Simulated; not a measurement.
# Nudged elastic band, with input and output: WH6Cl2O (part 2 of 2)

The same run, continued: WH6Cl2O; RKS PBE0/def2-SVP. The run did not end well. One setting was made poor on purpose. It belongs to a series of runs on one base structure; here: band between the two ends.

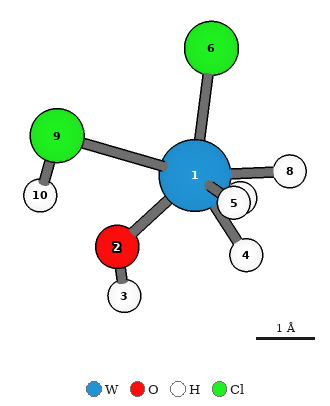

*The input geometry (ball-and-stick view, seen at a tilt; atoms are numbered from 1 in the order of the input). Sticks mark near contacts.*

The last band as extended XYZ, continued
```
10
Properties=species:S:1:pos:R:3:forces:R:3 image=4 energy=-28992.03173
W    -0.2032   -0.0360    0.0522   -2.8760   0.9858   0.1223
O    -0.3644    0.3033    2.2787    1.9024   0.0448  -0.4375
H    -0.8698   -0.3561    2.7592   -0.4036   0.2337   0.3700
H     1.5570   -0.1336   -0.1471   -0.8314  -0.1265  -0.4700
H     0.3724    1.6047   -0.0871    1.3197  -0.8867   0.2801
Cl   -2.4562   -0.3253   -0.1754   -0.7197  -4.3887  -2.6111
H     0.1292   -1.7658    0.1976    0.8659   0.7040   0.8341
H     0.0341   -0.0099   -1.6228    0.0669   0.3745  -0.1318
Cl   -1.8886    1.7970    0.7886    1.1102   3.9157   0.7452
H    -0.8050    1.2014    2.0577   -0.4344  -0.8565   1.2987
10
Properties=species:S:1:pos:R:3:forces:R:3 image=5 energy=-28994.62870
W    -0.3561    0.0703   -0.0709    0.8816  -0.2827   0.6129
O    -0.2921    0.2206    2.2830   -1.2990   1.4707  -0.2361
H    -0.8846   -0.4704    2.6360    0.4142   0.2315  -0.0422
H     1.3891   -0.0793   -0.3107   -0.8155   0.0500  -0.0595
H     0.4576    1.4586    0.0593    1.4075   0.8791  -0.1146
Cl   -2.4184   -0.6720   -0.1596   -2.1070  -1.5574  -0.9866
H     0.2508   -1.4580    0.4508   -0.1464   0.7440   0.4794
H    -0.0378    0.0963   -1.7457   -0.0020   0.2248  -0.0044
Cl   -1.6926    2.0225    0.7553    0.1965   0.1992  -0.1570
H    -0.9102    1.0911    2.2039    1.4701  -1.9591   0.5081
10
Properties=species:S:1:pos:R:3:forces:R:3 image=6 energy=-28995.33635
W    -0.3739    0.1463   -0.1637   -1.7629   0.8709  -0.1693
O    -0.3826    0.1649    2.2862   -0.7034  -0.3476   0.0688
H    -1.0697   -0.5034    2.5061    0.5318   0.5647   0.0032
H     1.2082    0.0407   -0.5456    0.8531  -0.2474  -0.3807
H     0.6696    1.2743    0.3567    1.3647   0.4851   0.8218
Cl   -2.2499   -1.1054    0.0497   -0.7416  -0.8543   0.1875
H     0.4124   -1.2309    0.5001   -0.0214   0.6208  -0.0484
H    -0.3102    0.2923   -1.8574    0.0259  -0.0214  -0.0722
Cl   -1.5611    2.1687    0.6043    0.3213  -0.7030  -0.5497
H    -0.8372    1.0321    2.3651    0.1325  -0.3677   0.1389
10
Properties=species:S:1:pos:R:3:forces:R:3 image=7 energy=-28996.45643
W    -0.4822    0.2619   -0.1660   -0.1065   0.3715   0.0010
O    -0.5154    0.1049    2.3231   -0.5370   0.4785   0.1550
H    -1.1947   -0.5363    2.5619   -0.0436  -0.3392   0.0565
H     1.0069    0.1186   -0.9002   -0.1619  -0.0133  -0.2436
H     0.8392    0.9429    0.4676    0.9864   0.0897   0.7611
Cl   -1.9664   -1.4228    0.0927   -0.2350  -0.8077   0.1761
H     0.6397   -0.8652    0.4462   -0.2848   0.4608  -0.2151
H    -0.5391    0.4145   -1.8343   -0.1803   0.0625  -0.3558
Cl   -1.3544    2.3106    0.5276    0.2533  -0.1493  -0.2709
H    -0.9279    0.9505    2.5830    0.3094  -0.1534  -0.0644
10
Properties=species:S:1:pos:R:3:forces:R:3 image=8 energy=-28996.82762
W    -0.4578    0.2867   -0.0356    0.0008   0.0023  -0.0104
O    -0.7742    0.1097    2.3092   -0.0167   0.0003   0.0145
H    -1.3443   -0.6190    2.5902    0.0117  -0.0035  -0.0077
H     0.7343    0.2387   -1.1961    0.0001  -0.0028   0.0034
H     1.0275    0.8577    0.4482    0.0014   0.0002   0.0005
Cl   -1.5667   -1.7410    0.1129   -0.0024  -0.0034   0.0026
H     0.8072   -0.7423    0.2920    0.0009  -0.0003   0.0023
H    -0.8470    0.4972   -1.6675   -0.0013   0.0002  -0.0004
Cl   -0.9816    2.4760    0.5101   -0.0005   0.0060   0.0040
H    -1.0918    0.9160    2.7381    0.0061   0.0009  -0.0088
```

The run was set up as follows.

Input
```yaml
crystal:
  periodic: [false, false, false]
  atoms:
    - { symbol: W, position_ang: [-0.523855, 0.125494, 0.175874] }
    - { symbol: O, position_ang: [-0.265378, 0.023065, 2.071182] }
    - { symbol: H, position_ang: [0.452729, -0.417412, 2.537563] }
    - { symbol: H, position_ang: [1.099377, -0.223204, 0.231945] }
    - { symbol: H, position_ang: [0.468888, 1.332178, -0.459158] }
    - { symbol: Cl, position_ang: [-2.328293, -0.447072, -1.142301] }
    - { symbol: H, position_ang: [-0.009661, -1.451354, 0.086885] }
    - { symbol: H, position_ang: [0.271506, -0.385093, -1.189588] }
    - { symbol: Cl, position_ang: [-2.133632, 2.168057, 1.404646] }
    - { symbol: H, position_ang: [-1.525982, 1.55504, 2.384452] }
basis:
  gaussian: { orbitals: def2-SVP }
hamiltonian:
  xc: pbe0
neb:
  order_check: false
  images: 7
  f_tol: 0.05
  max_iterations: 3
  final_atoms:
    - { symbol: W, position_ang: [-0.45777867, 0.28671442, -0.03556381] }
    - { symbol: O, position_ang: [-0.77420387, 0.10968934, 2.3092475] }
    - { symbol: H, position_ang: [-1.34426878, -0.61898916, 2.59015364] }
    - { symbol: H, position_ang: [0.73432354, 0.23866097, -1.1960827] }
    - { symbol: H, position_ang: [1.02751425, 0.85766099, 0.4482128] }
    - { symbol: Cl, position_ang: [-1.56670205, -1.74096873, 0.11286548] }
    - { symbol: H, position_ang: [0.80721583, -0.74232869, 0.29200856] }
    - { symbol: H, position_ang: [-0.84702532, 0.49720135, -1.66752827] }
    - { symbol: Cl, position_ang: [-0.98162383, 2.47602562, 0.51011885] }
    - { symbol: H, position_ang: [-1.0917521, 0.91603289, 2.73806794] }
  initial_path:
    images:
      - { positions_ang: [[-0.523855, 0.125494, 0.175874], [-0.265378, 0.023065, 2.071182], [0.452729, -0.417412, 2.537563], [1.099377, -0.223204, 0.231945], [0.468888, 1.332178, -0.459158], [-2.328293, -0.447072, -1.142301], [-0.009661, -1.451354, 0.086885], [0.271506, -0.385093, -1.189588], [-2.133632, 2.168057, 1.404646], [-1.525982, 1.55504, 2.384452]] }
      - { positions_ang: [[-0.39174059, 0.08184413, 0.13795833], [-0.20575203, 0.04526244, 2.13046915], [0.10320949, -0.34589485, 2.56586707], [1.25558667, -0.18619404, 0.18639503], [0.35976328, 1.41574414, -0.36844331], [-2.34243466, -0.33852802, -0.85954295], [-0.0130417, -1.52967889, 0.10134421], [0.21069065, -0.3313201, -1.31503394], [-2.07449991, 2.05609415, 1.23441103], [-1.3960822, 1.41237004, 2.28807538]] }
      - { positions_ang: [[-0.25962617, 0.03819425, 0.10004265], [-0.14612606, 0.06745989, 2.18975631], [-0.24631002, -0.2743777, 2.59417114], [1.41179634, -0.14918407, 0.14084506], [0.25063856, 1.49931028, -0.27772862], [-2.35657632, -0.22998404, -0.57678491], [-0.01642241, -1.60800377, 0.11580342], [0.1498753, -0.27754721, -1.44047988], [-2.01536782, 1.9441313, 1.06417607], [-1.2661824, 1.26970008, 2.19169876]] }
      - { positions_ang: [[-0.12751176, -0.00545562, 0.06212698], [-0.08650009, 0.08965733, 2.24904346], [-0.59582953, -0.20286055, 2.62247521], [1.56800601, -0.11217411, 0.09529509], [0.14151384, 1.58287642, -0.18701392], [-2.37071798, -0.12144006, -0.29402686], [-0.01980311, -1.68632866, 0.13026263], [0.08905995, -0.22377431, -1.56592582], [-1.95623572, 1.83216844, 0.8939411], [-1.13628261, 1.12703012, 2.09532214]] }
      - { positions_ang: [[0.00460265, -0.04910549, 0.02421131], [-0.02687412, 0.11185477, 2.30833061], [-0.94534904, -0.1313434, 2.65077928], [1.72421568, -0.07516415, 0.04974512], [0.03238912, 1.66644256, -0.09629923], [-2.38485964, -0.01289609, -0.01126882], [-0.02318381, -1.76465355, 0.14472184], [0.0282446, -0.17000141, -1.69137175], [-1.89710363, 1.72020559, 0.72370613], [-1.00638281, 0.98436016, 1.99894552]] }
      - { positions_ang: [[-0.11099268, 0.03484948, 0.00926753], [-0.21370656, 0.11131342, 2.30855983], [-1.04507897, -0.25325484, 2.63562287], [1.47674265, 0.00329213, -0.26171184], [0.2811704, 1.46424717, 0.03982878], [-2.18032024, -0.44491425, 0.01976476], [0.1844161, -1.50907233, 0.18154352], [-0.19057288, -0.00320072, -1.68541088], [-1.66823368, 1.9091606, 0.67030931], [-1.02772513, 0.96727834, 2.18372612]] }
      - { positions_ang: [[-0.22658801, 0.11880446, -0.00567625], [-0.400539, 0.11077206, 2.30878906], [-1.14480891, -0.37516628, 2.62046646], [1.22926961, 0.08174841, -0.57316879], [0.52995168, 1.26205178, 0.17595678], [-1.97578084, -0.87693241, 0.05079833], [0.39201601, -1.25349112, 0.2183652], [-0.40939036, 0.16359997, -1.67945001], [-1.43936373, 2.09811561, 0.61691249], [-1.04906745, 0.95019652, 2.36850673]] }
      - { positions_ang: [[-0.34218334, 0.20275944, -0.02062003], [-0.58737143, 0.1102307, 2.30901828], [-1.24453884, -0.49707772, 2.60531005], [0.98179657, 0.16020469, -0.88462575], [0.77873297, 1.05985638, 0.31208479], [-1.77124145, -1.30895057, 0.0818319], [0.59961592, -0.9979099, 0.25518688], [-0.62820784, 0.33040066, -1.67348914], [-1.21049378, 2.28707061, 0.56351567], [-1.07040978, 0.93311471, 2.55328734]] }
      - { positions_ang: [[-0.45777867, 0.28671442, -0.03556381], [-0.77420387, 0.10968934, 2.3092475], [-1.34426878, -0.61898916, 2.59015364], [0.73432354, 0.23866097, -1.1960827], [1.02751425, 0.85766099, 0.4482128], [-1.56670205, -1.74096873, 0.11286548], [0.80721583, -0.74232869, 0.29200856], [-0.84702532, 0.49720135, -1.66752827], [-0.98162383, 2.47602562, 0.51011885], [-1.0917521, 0.91603289, 2.73806794]] }
```

Launch command:
```bash
dft run input.yaml --threads 2 --pin off --max-ram 3072MiB --backend cpu --events-out ev --progress --plain --runs-dir out
```

Outcome

- outcome: not converged
- highest image above the start (band not converged): 4.202 eV
- highest image above the end: 4.796 eV
- hardware: 2 threads of Arm Neoverse V1, 24 GiB of memory available, shared host
- wall time: 1.7 min (CPU time 3.3 min)
- peak memory: 0.29 GiB

The run did not converge: “NEB band did not converge after 3 iterations: max|band force component| = 1.50e1 eV/Å (threshold 5.0e-2); raise `neb.max_iterations` in a new run, which can start from the last band evaluated (`neb.initial_path`, with `crystal.atoms` and `neb.final_atoms` set to its first and last images), add images, or start from endpoints closer to local minima …” Its last values aren't those of a finished run. A deliberately poor setting: few iterations.
